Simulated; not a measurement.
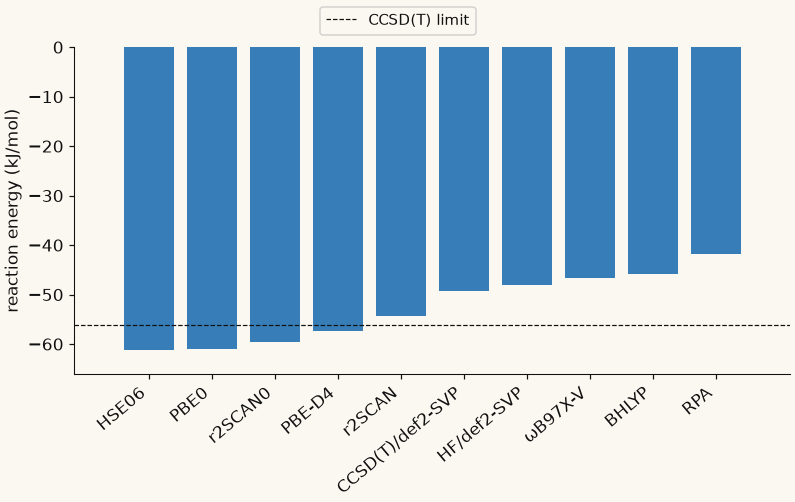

Electronic reaction energy of CH₅AsO (CO[AsH2]) + CH₆Si (C[SiH3]) → CH₇AsSi (C[SiH2][AsH2]) + CH₄O (CO) (SMILES in brackets) at several levels (functionals in def2-TZVPP unless a basis is named), isolated molecules at PBE0-D4 triple-zeta geometries, minima by their frequencies, no zero-point or thermal terms. The line is frozen-core CCSD(T) at the basis limit (MP2 extrapolated from triple and quadruple zeta, plus CCSD(T) less MP2 in a smaller set). RPA holds a correlation term that converges slowly with the basis, so part of the distance to the limit is basis error. No dispersion term is added to HSE06, PBE0, r2SCAN0, r2SCAN and BHLYP. The distance of CCSD(T)/def2-SVP and HF/def2-SVP to the limit includes basis error. The limit lies 5.9 kJ/mol from CCSD(T)/def2-TZVPP, so the line itself is uncertain by a part of that.

**What do zero-point energy and temperature add?**

Zero-point change 6.2 kJ/mol; at 298.15 K and 1 bar the CCSD(T) limit plus thermal terms gives an enthalpy of reaction of −48.1 and a free energy of −53.8 kJ/mol (harmonic PBE0-D4 modes, ideal gas).

**Give the values.**

```tsv
level	kJ/mol	less CCSD(T) limit
HSE06	−61.2	−5.0
PBE0	−61.0	−4.8
r2SCAN0	−59.6	−3.4
PBE-D4	−57.4	−1.2
r2SCAN	−54.3	1.9
CCSD(T)/def2-SVP	−49.2	6.9
HF/def2-SVP	−48.2	8.0
ωB97X-V	−46.7	9.5
BHLYP	−45.8	10.4
RPA	−41.7	14.4
CCSD(T) limit	−56.2	0.0
```

Note: no scalar relativity up to krypton; outer-core shells are correlated without core-valence functions, which makes the correlated values less sure.
